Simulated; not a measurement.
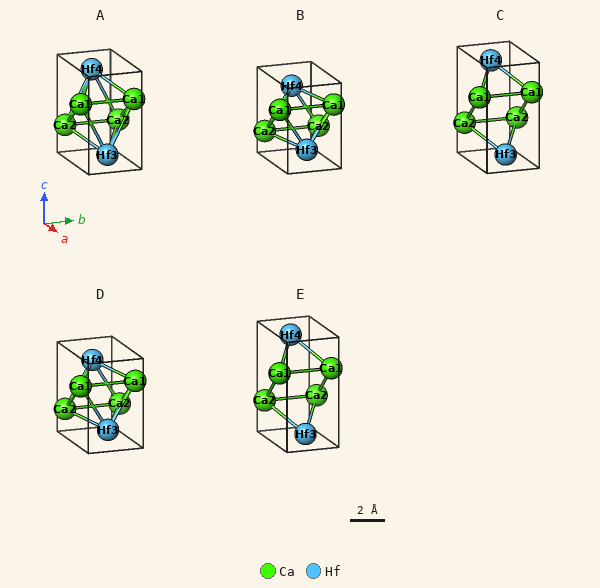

5 geometries from one relaxation of a crystal of CaHf (built on the AuCd (B19)_51 type) (coarse preliminary run), in shuffled order. Style: ball-and-stick. Shown: the cell of the calculation, slightly off an axis.

Case: AuCd (B19) type (Pmma, No. 51).

The calculation used DFT PBE, scalar-relativistic, plane waves, PAW. (plane-wave cutoff 420 eV; k-point mesh 4 × 6 × 4; occupations gaussian; smearing width 0.1 eV; no spin polarisation; cell and atoms relaxed; force threshold 0.04 eV/Å; at most 70 steps)

**Order the frames from highest to lowest energy.**

B, D, A, C, E. They are steps 0, 1, 3, 5, 12, at +300 meV per atom, +175 meV per atom, +40.8 meV per atom, +17.1 meV per atom relative to the last. The largest moves relative to the cell, 0.63 Å, are those of Hf3 and Hf4. Hf3 goes along −c. By element the largest moves are Hf 0.63 Å, Ca 0.11 Å. The drawn cell changes as follows: a 5.216 → 5.109 Å (−2.0 %), b 3.452 → 3.332 Å (−3.5 %), c 5.326 → 6.862 Å (+28.8 %); the volume changes by +21.8 %. Near-neighbour distances that change, for instance: Ca1–Hf3 3.169 → 4.280 Å, Hf3–Hf4 3.288 → 2.877 Å, Ca1–Hf4 3.197 → 3.443 Å, Ca1–Ca2 3.282 → 3.468 Å. Near contacts open: Ca1–Hf3 (3.17 → 4.28 Å), Ca2–Hf4 (3.17 → 4.28 Å). The space group stays Pmma (No. 51). Over 10 accepted moves (12 points after the start) the energy falls by 300 meV per atom. The largest force component goes from 0.7 to 0.011 eV/Å. Pressure: 8.89 GPa at the start and 0.03 GPa at the end. At 2 points the geometry stayed and the basis and grid were re-selected for the new cell (energy shift of 9.7 meV per atom at most each time). The run took 2.1 min on 1 thread of Intel(R) Xeon(R) Platinum 8375C CPU @ 2.90GHz (Ice Lake) (shared host), peak memory 0.53 GiB.
